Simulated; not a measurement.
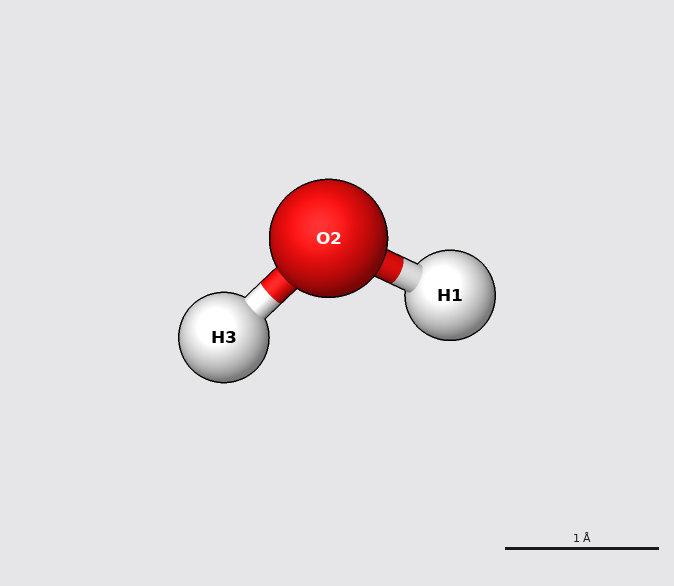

Numbered structure. The computed structure is the end point of a PBE0-D4/def2-TZVP optimisation.

How are the neighbours of atom 2 arranged?

O2 has 2 neighbours (H1 at 0.96, H3 at 0.96 Å); the arrangement is bent.

Run time: a run of the PBE0-D4/def2-TZVP relaxation behind this (3 atoms in its input) needed 0.55 s (wall time) on 4 threads of Arm Neoverse V2. The host was shared with other jobs. The program was a development build.
